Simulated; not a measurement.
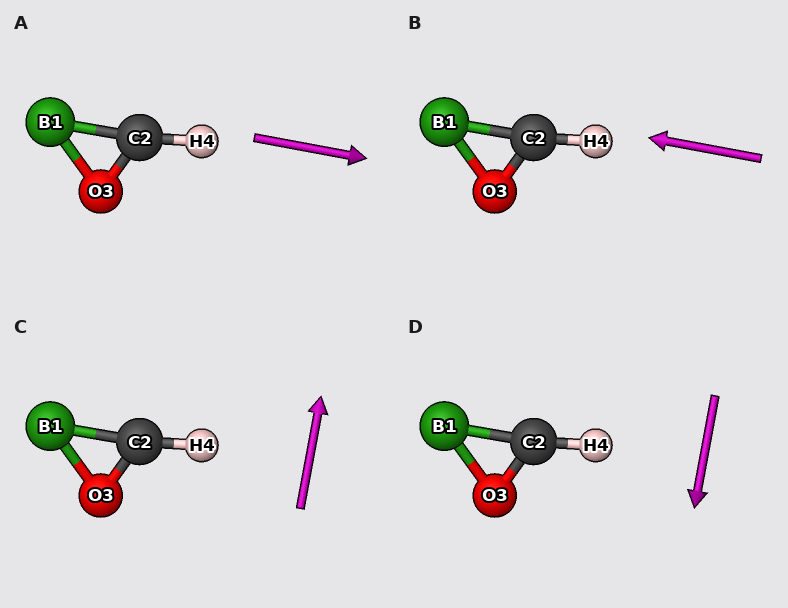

The same molecule four times, each with an arrow. The geometry was computed by an optimisation with PBE0-D4/def2-TZVP. No frequency run is at hand to confirm it as a minimum. Properties computed with RKS PBE0-D4/def2-TZVP.

Question: Which arrow points along the dipole moment, from the negative to the positive end?

Answer: A. The dipole moment is 4.21 D; it points from the side of B1 to the side of H4 (the outermost atoms at the two ends).

The PBE0-D4/def2-TZVP relaxation behind this (4 atoms in its input) needed 9 s of wall time on 2 threads of Arm Neoverse V2. The host was shared, so the time is rough. The program was a development build.
